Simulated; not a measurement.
# Ti2I: a trial structure relaxed

Where does Ti2I go from the start given, anti-CaCl2 type (Pnnm, No. 58)?

Computed with an electronic-structure code (DFT PBE, scalar-relativistic, plane waves, PAW, unless a step's input says otherwise).

1 further run of the same task is left out (it didn't finish).

## 1. The system as given

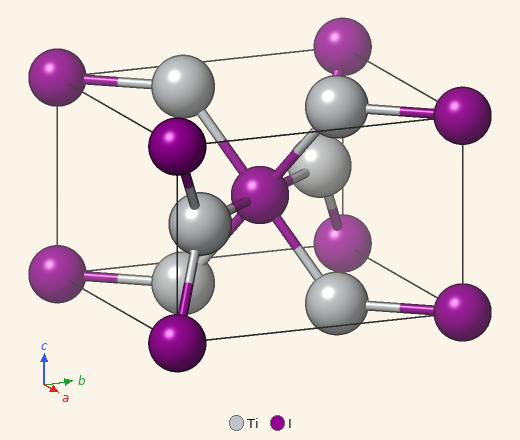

Start, viewed slightly off an axis; titanium light grey, iodine purple. Atoms on the faces are drawn again on the opposite ones.

Structure file:

```
CELL_PARAMETERS angstrom
6.01214 0.00000 0.00000
0.00000 6.19520 0.00000
0.00000 0.00000 4.04663
ATOMIC_POSITIONS crystal
Ti 0.22500 0.82500 0.50000
Ti 0.72500 0.67500 0.00000
Ti 0.77500 0.17500 0.50000
Ti 0.27500 0.32500 0.00000
I 0.50000 0.50000 0.50000
I 0.00000 0.00000 0.00000
```

## 2. Probe: one point at the start

The input, input.yaml:

```yaml
crystal:
  lattice:
    - [6.0121367871, 0.0, 0.0]
    - [0.0, 6.1951986444, 0.0]
    - [0.0, 0.0, 4.0466305298]
  atoms:
    - { symbol: Ti, position: [0.225, 0.825, 0.5], spin: 1.0 }
    - { symbol: Ti, position: [0.725, 0.675, 0.0], spin: 1.0 }
    - { symbol: Ti, position: [0.775, 0.175, 0.5], spin: 1.0 }
    - { symbol: Ti, position: [0.275, 0.325, 0.0], spin: 1.0 }
    - { symbol: I, position: [0.5, 0.5, 0.5] }
    - { symbol: I, position: [0.0, 0.0, 0.0] }
basis:
  ecutwfc: 420
kpoints:
  mp_grid: { grid: [4, 4, 4] }
hamiltonian:
  xc: pbe
scf:
  occupations: { method: gaussian, width: 0.1 }
  lower_state_search: "off"
output:
  forces: true
  stress: true
  eigenvalues: true
  populations: true
magnetization:
  spin_polarized: true
```

The run is started by

```
$ dft run input.yaml --threads 1 --pin off --max-ram 2560MiB --backend cpu --events-out ev --progress --plain --runs-dir out
```

Standard output, cut to the lines that bear on the results:

```text
Warning: RAYON_NUM_THREADS=1 ignored (pool sized by the plan → 1); use --threads N
[...]
Pseudopotentials: kind: paw
Pseudopotential: Ti, paw, valence charge 12, recommended cutoff 420 eV (normal), Ti.paw
Pseudopotential: I, paw, valence charge 17, recommended cutoff 420 eV (normal), I.paw
Functional definition: PBE
[...]
Crystal: 6 atoms, lattice volume = 150.722 Å³
Basis set: ecut = 420 eV, 2941 PW (Γ), exchange–correlation on 90×90×60 points (8 copies of the dense FFT grid, shifted against one another)
Bands: 52, of which v1, the nominal top of the filled ones, is band 41 counted from 1 (40 counted from 0)
Symmetry: 8 space group operations
Space group: Pnnm (ITA 58), of the structure as read, at distance tolerance 5.3e-5 Å
Magnetic group: BNS 58.393 (UNI 491), of the structure as read, at distance tolerance 5.3e-5 Å
k-points: 27 of 64
[...]
Starting moments: Σ|m| = 4 μB on 4 of 6 sites
[...]
SCF iter   1: F=—  HF=-25024.357591 eV  |F-HF|=—  |Δ(HF+E_count)|=         —  Δρ=5.01e-2 (↑4.82e-2 ↓5.01e-2)  dr2=2.30e1  dr2_m=5.86e-2  M=4.377 μB ∫|m|=4.460 μB  β_m=1.00  ethr=3.10e-3  ⟨swp⟩=6.1  Hψ=10575  notcnv=0
[...]
spin=Collinear: Kerker preconditioning applied to the charge; magnetization (m = ρ↑ − ρ↓) channel mixes plain (no charge-response kernel on spin).
[...]
spin-set hold released at iteration 13 (site moments contracting): the magnetisation degrees of freedom join the quasi-Newton model from the next iteration; the mixer history was flushed
[...]
WARN: the starting moments were not kept: the SCF closed with an absolute magnetisation of 4.7e-5 μB, where they sum to 4 μB in size (4 sites). That is at most 0.1 of that sum. Measured as dr2_m measures the in/out step, that magnetisation stands 1.5e-10 eV from none, at or under the [...]
SCF converged after 25 iterations
Magnetization: 0.0000 μB (41.0000 up, 41.0000 down)
Absolute magnetization: 0.0001 μB (∫|ρ↑−ρ↓|, with the PAW one-centre terms)
Spin contamination: 0.0000 ħ² per cell (⟨S²⟩ above its minimum at these occupations)
Per-site moments (μB) at R_I (Å): [(1.4891424986404336e-6, 1.0746764368674497), (1.4891424988193736e-6, 1.07467643686745), (1.489142498625071e-6, 1.0746764368674502), (1.4891424986253888e-6, 1.0746764368674502), (-6.598305372512034e-8, 1.0746764368674497), (-6.59830537030975e-8, 1.07467643686745)]
Free energy (F): -25019.288703 eV
[...]
E sigma→0 (E₀):  -25019.267996 eV
Entropy (-TS):   -0.041415 eV (-6.903 meV/atom)
Fermi energy:    10.827750 eV
[...]
--- Forces (eV/Å), atoms counted from 1 ---
  atom   1  Ti     0.12740931     0.36042203     0.00000000
  atom   2  Ti     0.12740931    -0.36042203     0.00000000
  atom   3  Ti    -0.12740931    -0.36042203     0.00000000
  atom   4  Ti    -0.12740931     0.36042203     0.00000000
  atom   5  I      0.00000000     0.00000000     0.00000000
  atom   6  I     -0.00000000     0.00000000     0.00000000
[...]
--- Stress (GPa, compression-positive) ---
       -3.297527       0.000000       0.000000
        0.000000      -1.429279       0.000000
        0.000000       0.000000      -2.020732
  P = ⅓ Tr σ = -2.2492 GPa (-22.492 kbar)
--- Band table (eV; the first three rows and the last of 54) ---
[...]
--- Löwdin populations: 6 sites ---
  site symbol       q [e]    m [muB]
     0     Ti     11.8732     0.0000
     1     Ti     11.8732     0.0000
     2     Ti     11.8732     0.0000
     3     Ti     11.8732     0.0000
     4      I     16.5976     0.0000
     5      I     16.5976     0.0000
  spilling = 0.016001 (of n_electrons = 82.000000)
```

It took 23 s on 1 thread of AMD EPYC 9B45 (Zen 5), shared host; peak memory 0.67 GiB.

Per atom:

```tsv
atom	Löwdin electrons
Ti1	11.87
Ti2	11.87
Ti3	11.87
Ti4	11.87
I5	16.60
I6	16.60
```

The Löwdin counts miss 1.31 of the 82 electrons, which the atomic orbitals do not span, so they are no charges.

Read-out: pressure -2.2 GPa, largest force 0.38 eV/Å, gap on this mesh none (metal). The gap decides the next run's mesh: 6×6×10 points.

## 3. Relaxing cell and atoms

The input, input.yaml:

```yaml
crystal:
  lattice:
    - [6.0121367871, 0.0, 0.0]
    - [0.0, 6.1951986444, 0.0]
    - [0.0, 0.0, 4.0466305298]
  atoms:
    - { symbol: Ti, position: [0.225, 0.825, 0.5] }
    - { symbol: Ti, position: [0.725, 0.675, 0.0] }
    - { symbol: Ti, position: [0.775, 0.175, 0.5] }
    - { symbol: Ti, position: [0.275, 0.325, 0.0] }
    - { symbol: I, position: [0.5, 0.5, 0.5] }
    - { symbol: I, position: [0.0, 0.0, 0.0] }
basis:
  ecutwfc: 420
kpoints:
  mp_grid: { grid: [6, 6, 10] }
hamiltonian:
  xc: pbe
scf:
  occupations: { method: gaussian, width: 0.1 }
output:
  forces: true
  stress: true
  eigenvalues: true
relax:
  adjacent_minimum: "off"
  f_tol: 0.01
  max_steps: 80
  cell: { stress_tol: 0.05 }
```

The run is started by

```
$ dft run input.yaml --threads 1 --pin off --max-ram 2560MiB --backend cpu --events-out ev --progress --plain --runs-dir out
```

Standard output:

```text
Warning: RAYON_NUM_THREADS=1 ignored (pool sized by the plan → 1); use --threads N
Engine: dft, x86_64-unknown-linux-gnu
[... 4 set-up lines as earlier in the session ...]
  parameter kappa = 0.804
  parameter beta = 0.06672455060314922
  exchange = pbe_x(kappa = kappa, mu = beta*pi^2/3)
  correlation = pbe_c(beta = beta)
Crystal: 6 atoms, lattice volume = 150.722 Å³
Basis set: ecut = 420 eV, 2941 PW (Γ), exchange–correlation on 90×90×60 points (8 copies of the dense FFT grid, shifted against one another)
Bands: 50, of which v1, the nominal top of the filled ones, is band 41 counted from 1 (40 counted from 0)
[... 2 set-up lines as earlier in the session ...]
k-points: 96 of 360
Non-local potential: Ti, projectors of the file, l = 0: 3, l = 1: 2, l = 2: 3, l = 3: 1
Non-local potential: I, projectors of the file, l = 0: 2, l = 1: 2, l = 2: 2, l = 3: 2
PAW form: soft (Blöchl's): semilocal exchange-correlation on the pseudo side does not see the compensation charge
PAW one-centre angular grid: Ti, 590 points (default); XC on 64 Gauss nodes
PAW one-centre angular grid: I, 590 points (default); XC on 64 Gauss nodes
Initial density: superposition of atomic densities (neutral atoms: chi_scale 0, normalization atom), corrected by the library's trained network
Initial wavefunctions: pseudopotential atomic-orbital guess
Functional: x = pbe(κ = 0.804, μ = 0.2195149727645171), c = pbe(β = 0.06672455060314922)
SCF iter   1: F=—  HF=-25019.276230 eV  |F-HF|=—  |Δ(HF+E_count)|=         —  Δρ=5.97e-3  dr2=2.57e-2  ethr=1.77e-3  ⟨swp⟩=6.8  Hψ=20463  notcnv=0
preconditioner: auto → Kerker (q_TF=auto, 2.465 Å⁻¹)  [metal: Δε(μ)=0.003 eV  Ē_g=5.780 eV  σ=0.100 eV  W_gap=0.02  n_scr=38 (ndim 8)  ℏωp=16.6 eV  f_vac=0.000  D(μ)=9.91/eV (n_scr^D=108)]
SCF iter   2: F=—  HF=-25019.276177 eV  |F-HF|=—  |Δ(HF+E_count)|=   5.29e-5  Δρ=3.35e-3  dr2=8.51e-3  ethr=3.13e-5  ⟨swp⟩=2.1  Hψ=6501  notcnv=0  defer=6
SCF iter   3: F=—  HF=-25019.277820 eV  |F-HF|=—  |Δ(HF+E_count)|=   1.64e-3  Δρ=8.51e-4  dr2=1.44e-3  ethr=1.04e-5  ⟨swp⟩=1.8  Hψ=4993  notcnv=0  defer=6
SCF iter   4: F=—  HF=-25019.277809 eV  |F-HF|=—  |Δ(HF+E_count)|=   1.12e-5  Δρ=2.74e-4  dr2=2.18e-4  ethr=1.76e-6  ⟨swp⟩=2.3  Hψ=5986  notcnv=0  defer=6
SCF iter   5: F=—  HF=-25019.277785 eV  |F-HF|=—  |Δ(HF+E_count)|=   2.43e-5  Δρ=1.49e-4  dr2=4.15e-5  ethr=2.66e-7  ⟨swp⟩=2.6  Hψ=7865  notcnv=0  defer=6
SCF iter   6: F=—  HF=-25019.277742 eV  |F-HF|=—  |Δ(HF+E_count)|=   4.27e-5  Δρ=4.08e-5  dr2=2.75e-6  ethr=5.06e-8  ⟨swp⟩=2.9  Hψ=8653  notcnv=0  defer=6
SCF iter   7: F=—  HF=-25019.277743 eV  |F-HF|=—  |Δ(HF+E_count)|=   3.96e-7  Δρ=1.04e-5  dr2=2.37e-7  ethr=3.35e-9  ⟨swp⟩=2.3  Hψ=6564  notcnv=0  defer=6
SCF iter   8: F=-25019.277743 eV  HF=-25019.277743 eV  |F-HF|=1.51e-8  |Δ(HF+E_count)|=   1.96e-8  Δρ=4.25e-6  dr2=3.39e-8  ethr=1.22e-10  ⟨swp⟩=11.7  Hψ=20921  notcnv=0
SCF 1 converged in 8 iterations: F = -25019.277743 eV  dr2 = 3.39e-8
relax step   1: F+E_penalty+E_count = -25019.27774266 eV  Δ(F+E_penalty+E_count) = +0.000e0 eV  max|allowed force component| = 3.652e-1 eV/Å  Δτ_max = 0.0000 Å  P = -2.202 GPa  Ω = 150.722 Å³  (8 SCF iters, dr2 threshold 1.00e-7 eV, accepted)
[... from here on, the SCF cycles and remarks between the steps are left out ...]
relax step   2: F+E_penalty+E_count = -25019.71536598 eV  Δ(F+E_penalty+E_count) = -4.376e-1 eV  max|allowed force component| = 5.142e-1 eV/Å  Δτ_max = 0.1948 Å  P = +0.437 GPa  Ω = 142.189 Å³  energy of the carried Pulay correction = +9.066e-4 eV  (7 SCF iters, dr2 threshold 6.00e-7 eV, accepted)
relax step   3: F+E_penalty+E_count = -25020.03304470 eV  Δ(F+E_penalty+E_count) = -3.177e-1 eV  max|allowed force component| = 8.279e-1 eV/Å  Δτ_max = 0.1905 Å  P = +3.591 GPa  Ω = 134.402 Å³  energy of the carried Pulay correction = +1.781e-3 eV  (7 SCF iters, dr2 threshold 6.00e-7 eV, accepted)
relax step   4: F+E_penalty+E_count = -25020.12804465 eV  Δ(F+E_penalty+E_count) = -9.500e-2 eV  max|allowed force component| = 7.422e-1 eV/Å  Δτ_max = 0.0409 Å  P = +3.032 GPa  Ω = 134.700 Å³  energy of the carried Pulay correction = +1.747e-3 eV  (7 SCF iters, dr2 threshold 6.00e-7 eV, accepted)
relax step   5: F+E_penalty+E_count = -25020.49698386 eV  Δ(F+E_penalty+E_count) = -3.689e-1 eV  max|allowed force component| = 1.424e-1 eV/Å  Δτ_max = 0.1970 Å  P = +0.414 GPa  Ω = 137.280 Å³  energy of the carried Pulay correction = +1.453e-3 eV  (8 SCF iters, dr2 threshold 6.00e-7 eV, accepted)
relax step   6: F+E_penalty+E_count = -25020.63317639 eV  Δ(F+E_penalty+E_count) = -1.362e-1 eV  max|allowed force component| = 1.594e-1 eV/Å  Δτ_max = 0.1306 Å  P = -1.167 GPa  Ω = 139.767 Å³  energy of the carried Pulay correction = +1.174e-3 eV  (7 SCF iters, dr2 threshold 6.00e-7 eV, accepted)
relax step   7: F+E_penalty+E_count = -25020.77891390 eV  Δ(F+E_penalty+E_count) = -1.457e-1 eV  max|allowed force component| = 3.982e-1 eV/Å  Δτ_max = 0.0945 Å  P = -1.505 GPa  Ω = 139.372 Å³  energy of the carried Pulay correction = +1.218e-3 eV  (7 SCF iters, dr2 threshold 6.00e-7 eV, accepted)
relax step   8: F+E_penalty+E_count = -25020.82435246 eV  Δ(F+E_penalty+E_count) = -4.544e-2 eV  max|allowed force component| = 2.288e-1 eV/Å  Δτ_max = 0.0476 Å  P = -0.619 GPa  Ω = 136.084 Å³  energy of the carried Pulay correction = +1.588e-3 eV  (7 SCF iters, dr2 threshold 6.00e-7 eV, accepted)
relax step   9: F+E_penalty+E_count = -25020.86479157 eV  Δ(F+E_penalty+E_count) = -4.044e-2 eV  max|allowed force component| = 1.027e-1 eV/Å  Δτ_max = 0.0743 Å  P = +1.753 GPa  Ω = 132.097 Å³  energy of the carried Pulay correction = +2.050e-3 eV  (7 SCF iters, dr2 threshold 6.00e-7 eV, accepted)
relax step  10: F+E_penalty+E_count = -25020.88879081 eV  Δ(F+E_penalty+E_count) = -2.400e-2 eV  max|allowed force component| = 2.192e-2 eV/Å  Δτ_max = 0.0195 Å  P = +0.104 GPa  Ω = 134.828 Å³  energy of the carried Pulay correction = +1.732e-3 eV  (6 SCF iters, dr2 threshold 6.00e-7 eV, accepted)
relax step  11: F+E_penalty+E_count = -25020.88940079 eV  Δ(F+E_penalty+E_count) = -6.100e-4 eV  max|allowed force component| = 7.721e-3 eV/Å  Δτ_max = 0.0065 Å  P = -0.005 GPa  Ω = 135.023 Å³  energy of the carried Pulay correction = +1.710e-3 eV  (6 SCF iters, dr2 threshold 1.07e-7 eV, accepted)
relax step  12: F+E_penalty+E_count = -25020.88945932 eV  Δ(F+E_penalty+E_count) = -5.853e-5 eV  max|allowed force component| = 1.265e-3 eV/Å  Δτ_max = 0.0015 Å  P = +0.006 GPa  Ω = 135.010 Å³  energy of the carried Pulay correction = +1.711e-3 eV  (6 SCF iters, dr2 threshold 8.99e-9 eV, accepted)
relax step  13: F+E_penalty+E_count = -25020.88881592 eV  Δ(F+E_penalty+E_count) = +6.434e-4 eV  max|allowed force component| = 1.014e-3 eV/Å  Δτ_max = 0.0000 Å  P = +0.030 GPa  Ω = 135.010 Å³  stress off target by 7.01e-2 GPa  SCF on the basis re-selected at this cell (its energy is not comparable with the rows above)  (6 SCF iters)
relax step  14: F+E_penalty+E_count = -25020.88883398 eV  Δ(F+E_penalty+E_count) = -1.806e-5 eV  max|allowed force component| = 1.795e-3 eV/Å  Δτ_max = 0.0014 Å  P = +0.001 GPa  Ω = 135.059 Å³  energy of the carried Pulay correction = -5.502e-6 eV  (6 SCF iters, dr2 threshold 1.23e-8 eV, accepted)
relax step  15: F+E_penalty+E_count = -25020.88883874 eV  Δ(F+E_penalty+E_count) = -4.753e-6 eV  max|allowed force component| = 1.795e-3 eV/Å  Δτ_max = 0.0000 Å  P = +0.001 GPa  Ω = 135.059 Å³  stress off target by 6.47e-3 GPa  SCF on the basis re-selected at this cell (its energy is not comparable with the rows above)  (9 SCF iters)
basis re-selected at this cell: Δ(F+E_penalty+E_count) = -4.753e-6 eV, ΔP = -0.000 GPa vs the last step (what re-selecting the basis moved, of the pressure what is left beyond the Pulay correction that the steps carried, after the strain that the cell walked since its last selection, with what the two solves' SCF thresholds leave and, on support functions, any second-order correction that the steps lacked; it is no measure of the basis error at this ecutwfc). This SCF's stress stands 6.47e-3 GPa from its target on what of the cell is left free (relax.cell.stress_tol is 5.00e-2 GPa) and its largest allowed force component is 1.80e-3 eV/Å (relax.f_tol is 1.00e-2 eV/Å): within both
SCF converged after 9 iterations
Free energy (F): -25020.888839 eV
Harris-Foulkes:  -25020.888839 eV  (|F-HF|=3.64e-12)
Internal energy: -25020.850856 eV  (E = F + TS)
E sigma→0 (E₀):  -25020.869848 eV
Entropy (-TS):   -0.037982 eV (-6.330 meV/atom)
Fermi energy:    12.353929 eV
--- Per-component energies (eV) ---
  E_band       = -1346.881051
  E_kinetic    = 1470.015135
  E_local      = -7140.069633  (includes V_loc(G=0)·N_el)
  E_nonlocal   = -137.781319
  E_hartree    = 3364.592041
  E_xc         = -644.045982
  E_vxc        = -742.869307  (∫ρ·V_xc dr)
  E_paw        = -13828.931418  (= ΣΔE_a)
  E_vpaw       = -1525.360467  (= ΣTr[D̂ρ^β])
  E_aug_tail   = 0.000458  (compensation charges beyond the density's cutoff)
  E_ewald      = -8104.630138
  E_smearing   = -0.037982  (= −TS)
  E_closure    = 0.000000  (closes the sum)
  Σ components = -25020.888839   (vs F -25020.888839, Δ=0.00e0)
--- Forces (eV/Å), atoms counted from 1 ---
  atom   1  Ti    -0.00179513     0.00136578     0.00000000
  atom   2  Ti    -0.00179513    -0.00136578     0.00000000
  atom   3  Ti     0.00179513    -0.00136578     0.00000000
  atom   4  Ti     0.00179513     0.00136578     0.00000000
  atom   5  I     -0.00000000     0.00000000     0.00000000
  atom   6  I     -0.00000000     0.00000000     0.00000000
  max |Σ_I F_I| component: 1.30e-18 eV/Å
--- Stress (GPa, compression-positive) ---
       -0.001884      -0.000000       0.000000
       -0.000000       0.006473      -0.000000
        0.000000      -0.000000      -0.002681
  P = ⅓ Tr σ = 0.0006 GPa (0.006 kbar)
--- Band table (eV; the first three rows and the last of 96) ---
  k-point 0: bands = ["-44.8427", "-44.8386", "-44.7987", "-44.7984", "-35.2355", "-35.2334", "-35.2276", "-35.2276", "-35.2141", "-35.2139", "-35.2049", "-35.2047", "-35.1821", "-35.1821", "-21.2994", "-21.2936", "-21.2930", "-21.2391", "-21.1572", "-21.1382", "-21.0537", "-21.0430", "-21.0147", "-21.0141", "-20.8433", "-20.8420", "-3.9370", "-3.5660", "5.2533", "5.2758", "6.1436", "6.2316", "9.1684", "9.5039", "9.6751", "10.2180", "10.8816", "11.7293", "11.9149", "11.9388", "12.2269", "12.2297", "12.3732", "12.6559", "12.9050", "12.9203", "13.0450", "13.6350", "13.8493", "13.9694"]
[... 3 lines left out ...]
--- Relaxed structure (13 steps of the walk, 13 accepted, 2 SCFs on fresh bases) ---
  F+E_penalty+E_count = -25020.88883874 eV   max|allowed force component| = 1.795e-3 eV/Å   (the final SCF, on the basis selected at the relaxed cell)
  cell:  # Å, volume = 135.0592 Å³
    - [6.12731352161557, 0.0, 0.0]
    - [0.0, 6.672617030163993, 0.0]
    - [0.0, 0.0, 3.3033759157169906]
  atoms:
    - { symbol: Ti, position: [0.33113757578470426, 0.8680515711986726, 0.5] }
    - { symbol: Ti, position: [0.8311375757847042, 0.6319484288013274, 0.0] }
    - { symbol: Ti, position: [0.6688624242152958, 0.1319484288013273, 0.5] }
    - { symbol: Ti, position: [0.16886242421529576, 0.3680515711986728, 0.0] }
    - { symbol: I, position: [0.5, 0.5000000000000001, 0.5] }
    - { symbol: I, position: [-4.087606472250417e-19, 7.466958744661052e-19, 0.0] }
```

Run time: 3.7 min. Hardware: 1 thread of AMD EPYC 9B45 (Zen 5), shared host; peak memory 0.84 GiB.

Step by step:

```csv
step,energy from step 1 (eV/cell),largest force component (eV/Å),pressure (GPa),volume (Å³)
1,0.0000,0.3652,-2.20,150.72
2,-0.4376,0.5142,0.44,142.19
3,-0.7553,0.8279,3.59,134.40
4,-0.8503,0.7422,3.03,134.70
5,-1.2192,0.1424,0.41,137.28
6,-1.3554,0.1594,-1.17,139.77
7,-1.5012,0.3982,-1.51,139.37
8,-1.5466,0.2288,-0.62,136.08
9,-1.5870,0.1027,1.75,132.10
10,-1.6110,0.0219,0.10,134.83
11,-1.6117,0.0077,0.00,135.02
12,-1.6117,0.0013,0.01,135.01
13,-1.6111,0.0010,0.03,135.01
14,-1.6111,0.0018,0.00,135.06
15,-1.6111,0.0018,0.00,135.06
```

Step 1 is the start. Steps 13, 15 each repeat the geometry before them on a plane-wave basis chosen anew, so the energy can jump there without any move.

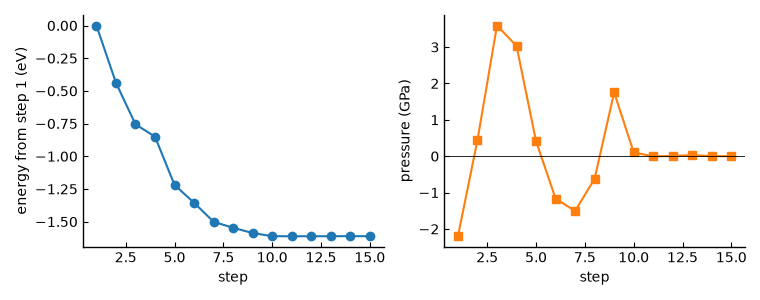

Energy and pressure along the relaxation.

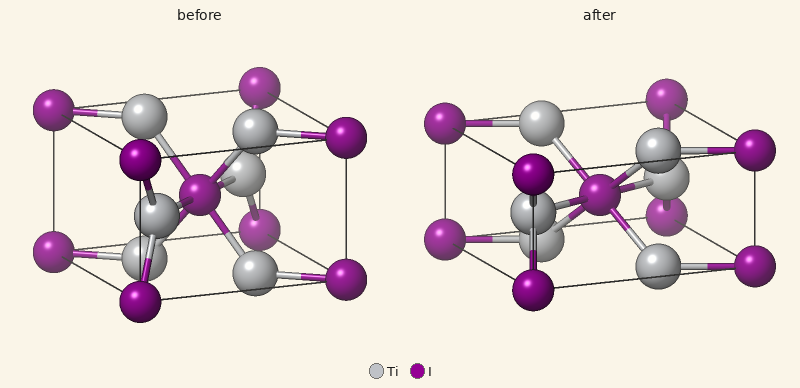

The structure before (left) and after (right) the relaxation, drawn at the same scale.

|  | before | after | change |
| --- | --- | --- | --- |
| a (Å) | 6.012 | 6.127 | +1.9 % |
| b (Å) | 6.195 | 6.673 | +7.7 % |
| c (Å) | 4.047 | 3.303 | -18.4 % |
| volume (Å³/atom) | 25.12 | 22.51 | -10.4 % |
| shortest distance (Å) | 2.605 | 2.665 | +2.3 % |
| space group (0.01 Å) | Pnnm | Pnnm | same |

The run keeps the 8 symmetry operations of the start, so it could not have lowered the symmetry.

(Continued in part 2 of 2.)
